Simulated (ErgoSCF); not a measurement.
# One shape, several levels: H2Se (hydrogen selenide)

We compute a comparison of 6 runs (HF/def2-SVP, CAM-B3LYP/6-31G*, BP86/def2-SVP, PBE0/def2-SVP, B3LYP/6-311G**, B3LYP/def2-TZVP) of H2Se (hydrogen selenide). 

The calculation is run with ErgoSCF 3.8.

1 further run of the same task is left out (set aside as unsound or not needed).

## Step 1: Starting point

The species is H2Se (3 atoms), meant as a singlet with charge 0. As SMILES, `[SeH2]`. The shape comes from GFN2-xTB, which is rough for such elements, and wasn't checked as a minimum.

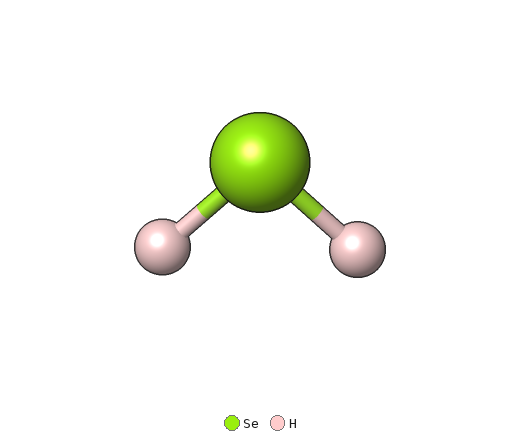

Viewed from a chosen angle; selenium green, hydrogen pink.

## Step 2: A single-point energy at HF/def2-SVP (run 1)

Input file mol.xyz:

```xyz
3

Se     0.549910    -0.269430     0.274820
H      0.044450     1.070610     0.141020
H     -0.594360    -0.801190    -0.415830
```

Input file run.inp:

```
set_nthreads(1)
molecule "mol.xyz"
scf.max_number_of_iterations = 120
scf.use_diagonalization = 1
scf.output_mulliken_pop = 1
basis = "def2-SVP"
tmpdir = "."
run "HF"
```

The basis set def2-SVP is read from a file made from the Basis Set Exchange's data (not shown).

On the command line:

```
$ ergo run.inp
```

The program printed:

```text
[...]
INSC SCF_general constructor, number of basis functions: 42
[...]
INSC Energy   1 =      -1458.31311624130
[...]
INDE E_LUMO =          0.14992447112
[...]
INSC Energy  16 =      -2400.70514609419  ( diff     -0.000000000003183 )
[...]
RESC CONVERGED after  16 iterations.
RESC FINAL ENERGY:      -2400.70514609419
[...]
INSC SCF: dipole_moment_x [atomic units] =      -0.31683172
INSC SCF: dipole_moment_y [atomic units] =       0.15523340
INSC SCF: dipole_moment_z [atomic units] =      -0.15833587
[...]
```

Run time: 6.6 s. Hardware: 1 thread of Arm Neoverse V1, shared host; peak memory 0.26 GiB.

## Step 3: The energy at CAM-B3LYP/6-31G(d) (spherical functions) (run 2)

Input file molecule.xyz:

```xyz
3

Se     0.549910    -0.269430     0.274820
H      0.044450     1.070610     0.141020
H     -0.594360    -0.801190    -0.415830
```

Input file ergo.in:

```
set_nthreads(1)
molecule "molecule.xyz"
scf.output_mulliken_pop = 1
XC.angint = 41
charge = 0
XC.sparse_mode = 0
scf.use_diagonalization = 1
basis = "6-31G*"
tmpdir = "."
scf.max_number_of_iterations = 120
XC.radint = 1e-11
run "Camb3lyp"
```

The basis set 6-31G* is read from a file made from the Basis Set Exchange's data (not shown).

On the command line:

```
$ ergo < ergo.in
```

The program printed:

```text
[...]
INSC SCF_general constructor, number of basis functions: 36
[...]
INSC Energy   1 =      -1637.01587446063
[...]
INDE E_LUMO =          0.05990961664
[...]
INSC Energy  15 =      -2402.56359478568  ( diff     -0.000000000018645 )
[...]
RESC CONVERGED after  15 iterations.
RESC FINAL ENERGY:      -2402.56359478568
[...]
INSC SCF: dipole_moment_x [atomic units] =      -0.34823667
INSC SCF: dipole_moment_y [atomic units] =       0.17062035
INSC SCF: dipole_moment_z [atomic units] =      -0.17403043
[...]
```

Run time: 6.9 s. Hardware: 1 thread of Arm Neoverse V1, shared host; peak memory 0.26 GiB.

## Step 4: The energy at BP86/def2-SVP (run 3)

Input file geom.xyz:

```xyz
3

Se     0.549910    -0.269430     0.274820
H      0.044450     1.070610     0.141020
H     -0.594360    -0.801190    -0.415830
```

Input file ergo.in:

```
set_nthreads("env")
molecule "geom.xyz"
scf.max_number_of_iterations = 120
tmpdir = "."
XC.radint = 1e-11
XC.angint = 41
scf.output_mulliken_pop = 1
XC.sparse_mode = 0
basis = "def2-SVP"
scf.use_diagonalization = 1
run "BP86"
```

The basis set def2-SVP is read from a file made from the Basis Set Exchange's data (not shown).

On the command line:

```
$ ergo < ergo.in
```

The program printed:

```text
[...]
INDF Weighted mixed functional:
[...]
INSC Energy   1 =      -1472.73718522732
[...]
INDE E_LUMO =         -0.01767041717
[...]
INSC Energy  15 =      -2402.72804385819  ( diff     -0.000000000030013 )
[...]
RESC CONVERGED after  15 iterations.
RESC FINAL ENERGY:      -2402.72804385819
[...]
INSC SCF: dipole_moment_x [atomic units] =      -0.29734809
INSC SCF: dipole_moment_y [atomic units] =       0.14568698
INSC SCF: dipole_moment_z [atomic units] =      -0.14859900
[...]
```

It took 4.5 s on 1 thread of Arm Neoverse V1, shared host; peak memory 0.26 GiB.

Runs 4 to 5 aren't shown in full; the table further down has their settings and results.

## Step 5: A single-point energy at B3LYP/def2-TZVP (run 6)

Input file job.ego:

```
set_nthreads(1)
molecule_inline Angstrom
Se 0.549910 -0.269430 0.274820
H  0.044450 1.070610 0.141020
H  -0.594360 -0.801190 -0.415830
EOF
tmpdir = "."
XC.radint = 1e-11
scf.max_number_of_iterations = 120
XC.angint = 41
scf.use_diagonalization = 1
scf.output_mulliken_pop = 1
XC.sparse_mode = 0
basis = "def2-TZVP"
run "B3LYP-G"
```

The basis set def2-TZVP is read from a file made from the Basis Set Exchange's data (not shown).

On the command line:

```
$ ergo job.ego
```

The program printed:

```text
[...]
INDF Weighted mixed functional:
[...]
INSC Energy   1 =      -1167.03677422547
[...]
INDE E_LUMO =         -0.00187715204
[...]
INSC Energy  16 =      -2402.78841798135  ( diff      0.000000000000909 )
[...]
RESC CONVERGED after  16 iterations.
RESC FINAL ENERGY:      -2402.78841798135
[...]
INSC SCF: dipole_moment_x [atomic units] =      -0.23854220
INSC SCF: dipole_moment_y [atomic units] =       0.11687480
INSC SCF: dipole_moment_z [atomic units] =      -0.11921090
[...]
```

Wall time 20 s (1 thread of Arm Neoverse V1, shared host); peak memory 0.26 GiB.

## Step 6: The series

```
run                                   level  integration grid  radint   energy (Eh)  dipole moment (D)  wall time
  1                             HF/def2-SVP                 –       –  -2400.705146               0.98      6.6 s
  2  CAM-B3LYP/6-31G* (spherical functions)             Turbo   1e-11  -2402.563595               1.08      6.9 s
  3                           BP86/def2-SVP             Turbo   1e-11  -2402.728044               0.92      4.5 s
  4                           PBE0/def2-SVP             Turbo   1e-11  -2402.165367               0.98      7.5 s
  5                          B3LYP/6-311G**             Turbo   1e-11  -2402.751672               0.88       10 s
  6                         B3LYP/def2-TZVP             Turbo   1e-11  -2402.788418               0.74       20 s
```

## Step 7: Summary of results

```
            quantity           value
 run 6: total energy  -2402.78842 Eh
run 6: dipole moment          0.74 D
```

**Reading.** The dipole moment (its size) runs from 0.74 D (B3LYP/def2-TZVP) to 1.08 D (CAM-B3LYP/6-31G*). The two ends differ in method and basis. Totals of different functionals can't be ranked against each other. All runs together took 56 s, the longest 20 s.
